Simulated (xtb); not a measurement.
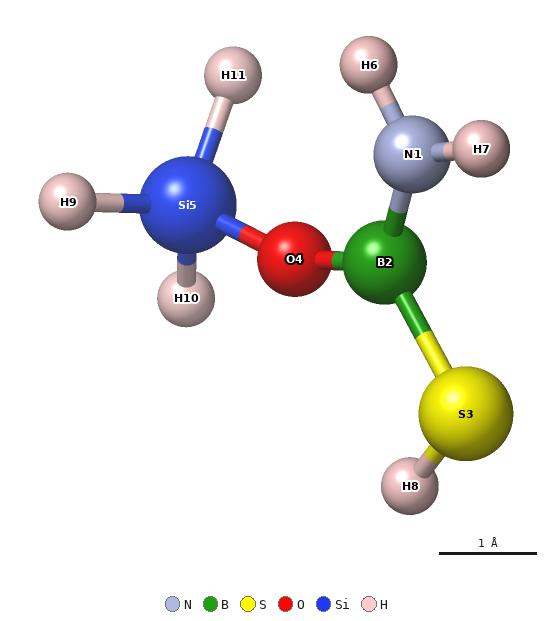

Figure 1. The input geometry (ball-and-stick view, seen at a tilt; atoms are numbered from 1 in the order of the input). Bond lengths as drawn: B–N 1.46 Å, B–O 1.28 Å, B–S 1.89 Å, H–N 1.04 to 1.06 Å, H–S 1.32 Å, H–Si 1.46 to 1.48 Å and O–Si 1.55 Å.

## Run report: BSiNH$_{6}$SO, geometry relaxation (part 1 of 3)

The run: geometry relaxation of BSiNH$_{6}$SO, SMILES NB(S)O[SiH3]. Method and program: GFN2-xTB (xtb 6.7.1).

Input file (struc.tmol)
```
$coord
      0.640390389113      3.268054565405      1.117678516410  n
      1.460474835417      0.772312169873      0.299162542790  b
      4.877572100272      0.202446359731      1.134251414523  s
     -0.099324005110     -0.956541569763     -0.369743813544  o
     -2.614625066032     -2.244030875732     -1.150521956456  si
     -1.222520521804      3.891909850928      1.046246868899  h
      1.761205850890      4.787980184703      1.770994632216  h
      4.809447473479     -2.173468502238      0.383028588200  h
     -3.983693848801     -2.955852912356      1.128827900545  h
     -1.738585829178     -4.429461344339     -2.619065922425  h
     -3.973186971548     -0.321858153546     -2.667235041342  h
$end
```

Machine: 1 thread of Intel Xeon @ 2.50GHz (Skylake/Cascade Lake), 189 GiB of memory available, shared host.

Launched with:
```bash
xtb struc.tmol -o normal --gfn 2 > struc.out
```

Log
```
* xtb version 6.7.1
   ID    Z sym.   atoms
    1    7 n      1
    2    5 b      2
    3   16 s      3
    4    8 o      4
    5   14 si     5
    6    1 h      6-11

           -------------------------------------------------
          |                Calculation Setup                |
           -------------------------------------------------

          program call               : xtb struc.tmol -o normal --gfn 2
          coordinate file            : struc.tmol
          omp threads                :                     1

           -------------------------------------------------
          |                 G F N 2 - x T B                 |
           -------------------------------------------------

      * Hamiltonian:
        H0-scaling (s, p, d)           1.850000    2.230000    2.230000
        zeta-weighting                 0.500000
      * Dispersion:
        s8                             2.700000
        a1                             0.520000
        a2                             5.000000
        s9                             5.000000
      * Repulsion:
        kExp                           1.500000    1.000000
        rExp                           1.000000
      * Coulomb:
        alpha                          2.000000
        third order                    shell-resolved
        anisotropic                    true
        a3                             3.000000
        a5                             4.000000
        cn-shift                       1.200000
        cn-exp                         4.000000
        max-rad                        5.000000

          ...................................................
          :                      SETUP                      :
          :.................................................:
          :  # basis functions                  38          :
          :  # atomic orbitals                  36          :
          :  # shells                           18          :
          :  # electrons                        30          :
          :  max. iterations                   250          :
          :  Hamiltonian                  GFN2-xTB          :
          :  restarted?                      false          :
          :  GBSA solvation                  false          :
          :  PC potential                    false          :
          :  electronic temp.          300.0000000     K    :
          :  accuracy                    1.0000000          :
          :  -> integral cutoff          0.2500000E+02      :
          :  -> integral neglect         0.1000000E-07      :
          :  -> SCF convergence          0.1000000E-05 Eh   :
          :  -> wf. convergence          0.1000000E-03 e    :
          :  Broyden damping             0.4000000          :
          :  net charge                          0          :
          :  unpaired electrons                  0          :
          ...................................................

 iter      E             dE          RMSdq      gap      omega  full diag
   1    -16.2984029 -0.162984E+02  0.852E+00    5.22       0.0  T
   2    -16.4838892 -0.185486E+00  0.619E+00    4.03       1.0  T
   3    -16.4990613 -0.151722E-01  0.288E+00    4.65       1.0  T
   4    -16.5150553 -0.159939E-01  0.204E+00    4.25       1.0  T
   5    -16.5304516 -0.153963E-01  0.768E-01    4.56       1.0  T
   6    -16.5310192 -0.567613E-03  0.294E-01    4.55       1.0  T
   7    -16.5311254 -0.106193E-03  0.745E-02    4.57       1.0  T
   8    -16.5311364 -0.109849E-04  0.419E-02    4.55       1.0  T
   9    -16.5311499 -0.135301E-04  0.108E-02    4.56       2.8  T
  10    -16.5311500 -0.166464E-06  0.304E-03    4.56       9.9  T
  11    -16.5311500  0.688260E-08  0.202E-03    4.56      14.9  T
  12    -16.5311501 -0.287764E-07  0.584E-04    4.56      51.6  T
  13    -16.5311501 -0.335215E-08  0.167E-04    4.56     180.5  T

   *** convergence criteria satisfied after 13 iterations ***

         #    Occupation            Energy/Eh            Energy/eV
      -------------------------------------------------------------
         1        2.0000           -0.7769327             -21.1414
       ...           ...                  ...                  ...
         9        2.0000           -0.4933557             -13.4249
        10        2.0000           -0.4702619             -12.7965
        11        2.0000           -0.4348648             -11.8333
        12        2.0000           -0.4321456             -11.7593
        13        2.0000           -0.4105994             -11.1730
        14        2.0000           -0.4092838             -11.1372
        15        2.0000           -0.3669758              -9.9859 (HOMO)
        16                         -0.1993714              -5.4252 (LUMO)
        17                         -0.1855250              -5.0484
        18                         -0.1758933              -4.7863
        19                         -0.1600583              -4.3554
        20                         -0.1492611              -4.0616
       ...                                ...                  ...
        36                          1.0668924              29.0316
      -------------------------------------------------------------
                  HL-Gap            0.1676044 Eh            4.5607 eV
             Fermi-level           -0.2831736 Eh           -7.7055 eV

 SCC (total)                   0 d,  0 h,  0 min,  0.023 sec
 SCC setup                      ...        0 min,  0.000 sec (  0.812%)
 Dispersion                     ...        0 min,  0.000 sec (  0.442%)
 classical contributions        ...        0 min,  0.000 sec (  0.168%)
 integral evaluation            ...        0 min,  0.003 sec ( 13.249%)
 iterations                     ...        0 min,  0.013 sec ( 55.929%)
 molecular gradient             ...        0 min,  0.007 sec ( 27.879%)
 printout                       ...        0 min,  0.000 sec (  1.345%)

         :::::::::::::::::::::::::::::::::::::::::::::::::::::
         ::                     SUMMARY                     ::
         :::::::::::::::::::::::::::::::::::::::::::::::::::::
         :: total energy             -16.397579539354 Eh    ::
         :: gradient norm              0.108566183370 Eh/a0 ::
         :: HOMO-LUMO gap              4.560747595990 eV    ::
         ::.................................................::
         :: SCC energy               -16.531136260206 Eh    ::
         :: -> isotropic ES            0.075093070955 Eh    ::
         :: -> anisotropic ES          0.000184607275 Eh    ::
         :: -> anisotropic XC          0.001181732215 Eh    ::
         :: -> dispersion             -0.006800314801 Eh    ::
         :: repulsion energy           0.133556720852 Eh    ::
         :: add. restraining           0.000000000000 Eh    ::
         :: total charge              -0.000000000000 e     ::
         :::::::::::::::::::::::::::::::::::::::::::::::::::::

      -----------------------------------------------------------
     |                   =====================                   |
     |                        A N C O P T                        |
     |                   =====================                   |
     |               Approximate Normal Coordinate               |
     |                Rational Function Optimizer                |
      -----------------------------------------------------------
      -----------------------------------------------------------
     |                   =====================                   |
     |                        A N C O P T                        |
     |                   =====================                   |
     |               Approximate Normal Coordinate               |
     |                Rational Function Optimizer                |
      -----------------------------------------------------------

          ...................................................
          :                      SETUP                      :
          :.................................................:
          :   optimization level            normal          :
          :   max. optcycles                   200          :
          :   ANC micro-cycles                  20          :
          :   degrees of freedom                27          :
          :.................................................:
          :   RF solver                   davidson          :
          :   write xtbopt.log                true          :
          :   linear?                        false          :
          :   energy convergence         0.5000000E-05 Eh   :
          :   grad. convergence          0.1000000E-02 Eh/α :
          :   maxmium RF displ.          1.0000000          :
          :   Hlow (freq-cutoff)         0.1000000E-01      :
          :   Hmax (freq-cutoff)         5.0000000          :
          :   S6 in model hess.         20.0000000          :
          ...................................................

generating ANC from exact Hessian ...
Using Lindh-Hessian (1995)
 Shifting diagonal of input Hessian by    1.0356875598538906E-002
 Lowest  eigenvalues of input Hessian
    0.010000    0.000000    0.000000    0.000000    0.000000    0.000000
    0.000000    0.010861    0.015199    0.018358    0.023173    0.024001
    0.031720    0.033858    0.035287    0.043151    0.053947    0.055799
 Highest eigenvalues
    0.877608    0.945679    1.077358    1.331418    1.595153    2.612044

........................................................................
.............................. CYCLE    1 ..............................
........................................................................

 iter      E             dE          RMSdq      gap      omega  full diag
   1    -16.5311501 -0.165312E+02  0.801E-05    4.56       0.0  T
   2    -16.5311501 -0.395879E-10  0.560E-05    4.56     538.7  T
   3    -16.5311501 -0.304645E-10  0.828E-06    4.56    3640.6  T
     SCC iter.                  ...        0 min,  0.004 sec
     gradient                   ...        0 min,  0.006 sec
 * total energy  :   -16.3975795 Eh     change       -0.2868319E-09 Eh
   gradient norm :     0.1085652 Eh/α   predicted     0.0000000E+00 (-100.00%)
   displ. norm   :     0.3154299 α      lambda       -0.1860141E-01
   maximum displ.:     0.1620228 α      in ANC's #10, #5, #3, ...

........................................................................
.............................. CYCLE    2 ..............................
........................................................................

 iter      E             dE          RMSdq      gap      omega  full diag
   1    -16.5454285 -0.165454E+02  0.591E-01    4.71       0.0  T
   2    -16.5458188 -0.390205E-03  0.460E-01    4.77       1.0  T
   3    -16.5458227 -0.398811E-05  0.233E-01    4.77       1.0  T
   4    -16.5457969  0.258006E-04  0.108E-01    4.80       1.0  T
   5    -16.5458497 -0.527507E-04  0.313E-02    4.79       1.0  T
   6    -16.5458498 -0.106549E-06  0.121E-02    4.79       2.5  T
   7    -16.5458499 -0.847751E-07  0.347E-03    4.79       8.7  T
   8    -16.5458499 -0.307303E-08  0.196E-03    4.79      15.4  T
   9    -16.5458499 -0.421783E-08  0.469E-04    4.79      64.3  T
  10    -16.5458499 -0.996785E-10  0.103E-04    4.79     291.8  T
     SCC iter.                  ...        0 min,  0.008 sec
     gradient                   ...        0 min,  0.006 sec
 * total energy  :   -16.4095242 Eh     change       -0.1194465E-01 Eh
   gradient norm :     0.0444872 Eh/α   predicted    -0.1022609E-01 ( -14.39%)
   displ. norm   :     0.2193683 α      lambda       -0.5115368E-02
   maximum displ.:     0.1019671 α      in ANC's #2, #16, #3, ...

........................................................................
.............................. CYCLE    3 ..............................
........................................................................

 iter      E             dE          RMSdq      gap      omega  full diag
   1    -16.5557460 -0.165557E+02  0.462E-01    4.86       0.0  T
   2    -16.5559647 -0.218739E-03  0.352E-01    4.91       1.0  T
   3    -16.5559680 -0.327882E-05  0.163E-01    4.91       1.0  T
   4    -16.5559631  0.492604E-05  0.549E-02    4.92       1.0  T
   5    -16.5559757 -0.126668E-04  0.204E-02    4.92       1.5  T
   6    -16.5559759 -0.133745E-06  0.790E-03    4.92       3.8  T
   7    -16.5559759 -0.391958E-07  0.190E-03    4.92      15.9  T
   8    -16.5559759 -0.177201E-08  0.125E-03    4.92      24.0  T
   9    -16.5559759 -0.138783E-08  0.355E-04    4.92      85.0  T
  10    -16.5559759 -0.859259E-10  0.680E-05    4.92     443.6  T
     SCC iter.                  ...        0 min,  0.010 sec
     gradient                   ...        0 min,  0.006 sec
 * total energy  :   -16.4115351 Eh     change       -0.2010875E-02 Eh
   gradient norm :     0.0160770 Eh/α   predicted    -0.2680770E-02 (  33.31%)
   displ. norm   :     0.1077392 α      lambda       -0.7964643E-03
   maximum displ.:     0.0604419 α      in ANC's #4, #3, #5, ...

........................................................................
.............................. CYCLE    4 ..............................
........................................................................
```

Timing: the xtb run behind this (11 atoms in its input) needed 0.33 s (wall time) on one thread of Intel Xeon at 2.5 GHz (Skylake/Cascade Lake). The machine was shared with other jobs.
